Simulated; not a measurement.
**CH3Br: test of scalar relativity, by script**

The task is a test of scalar relativity, for CH3Br.

All numbers are computed with an electronic-structure code through its Python package. The levels of theory stand in the script.

**1. The system**

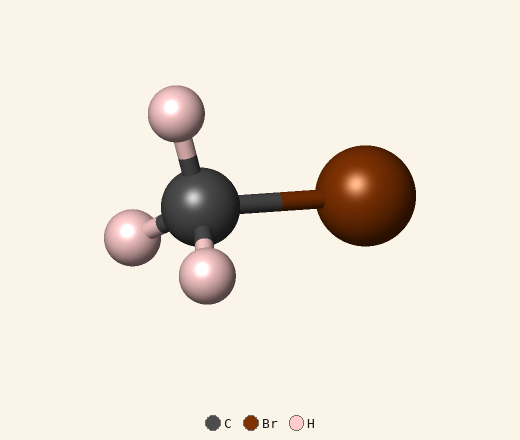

The starting structure, viewed from a chosen angle; carbon dark grey, bromine brown, hydrogen pink.

No structure file is read: the coordinates are typed or built in the script.

**2. The script**

Contents of x2c_ch3br.py:

```python
"""Scalar relativity in CH3Br."""

import dft as az
from ase import Atoms
import numpy as np

atoms = Atoms(["C", "Br", "H", "H", "H"], positions=[
    (-0.10636, 0.12454, 0.08889),
    (1.00217, -1.16702, -0.83472),
    (0.51517, 0.97479, 0.35215),
    (-0.5062, -0.35363, 0.9777),
    (-0.90479, 0.42131, -0.58401),
])
ch3br = az.Crystal.molecule_from_ase(atoms)

calc = ch3br.calculation().functional("HF").forces()
# a set contracted for a scalar-relativistic Hamiltonian goes with the relativistic run
sets = {"none": "cc-pVTZ", "scalar": "cc-pVTZ-DK"}
found = {kind: calc.basis(gaussian=basis).pseudopotentials(relativity=kind).run(threads=1, backend="cpu").report for kind, basis in sets.items()}
for kind, each in found.items():
    dipole = 4.803205 * np.linalg.norm(each["charge_distribution"]["dipole_moment_e_ang"])
    print(f"{kind:7s} E = {each['free_energy_ev']:.4f} eV  dipole {dipole:.3f} D  largest force component {np.abs(each['forces_ev_ang']).max():.4f} eV/A")
print(f"relativity lowers the total energy by {found['none']['free_energy_ev'] - found['scalar']['free_energy_ev']:.3f} eV")
```

**3. The calls as engine input**

The package turns the script's settings into the engine's input (first run):

```yaml
crystal:
  periodic: [false, false, false]
  atoms:
    - { symbol: C, position_ang: [-0.10636, 0.12454, 0.08889] }
    - { symbol: Br, position_ang: [1.00217, -1.16702, -0.83472] }
    - { symbol: H, position_ang: [0.51517, 0.97479, 0.35215] }
    - { symbol: H, position_ang: [-0.5062, -0.35363, 0.9777] }
    - { symbol: H, position_ang: [-0.90479, 0.42131, -0.58401] }
basis:
  gaussian:
    orbitals: cc-pVTZ
hamiltonian:
  xc: hf
  pseudopotentials:
    relativity: none
output:
  forces: true
```

**4. Launch**

Launch:

```bash
> python x2c_ch3br.py
```

The log of the run:

```text
none    E = -71078.6498 eV  dipole 2.142 D  largest force component 0.3042 eV/A
scalar  E = -71949.4538 eV  dipole 2.093 D  largest force component 0.3098 eV/A
relativity lowers the total energy by 870.804 eV
```

Wall time 3.5 s (1 thread of Arm Neoverse V1, shared host); peak memory 0.26 GiB.

**5. Inputs of later runs**

The engine's inputs for the other runs:

Run 2, against run 1:

```diff
@@ -11 +11 @@
-    orbitals: cc-pVTZ
+    orbitals: cc-pVTZ-DK
@@ -15 +15 @@
-    relativity: none
+    relativity: scalar
```

**6. Run by run**

From the records of these 2 runs:

```
run       basis  relativity  energy (eV)  SCF cycles  CPU time (s)
  1     cc-pVTZ        none  -71078.6498          15           1.4
  2  cc-pVTZ-DK      scalar  -71949.4538          15           1.6
```

**7. Results**

| quantity | value |
| --- | --- |
| relativistic lowering of the total energy | 870.804 eV |
| runs compared | 2 |

What this shows: The total moves by -870.8 eV, nearly all in the cores, and the dipole from 2.14 to 2.09 D. The geometry is a force-field or estimated start, not a minimum of this method. The basis set changes with the Hamiltonian (a set recontracted for scalar relativity), and most of the change in the total lies in the cores.
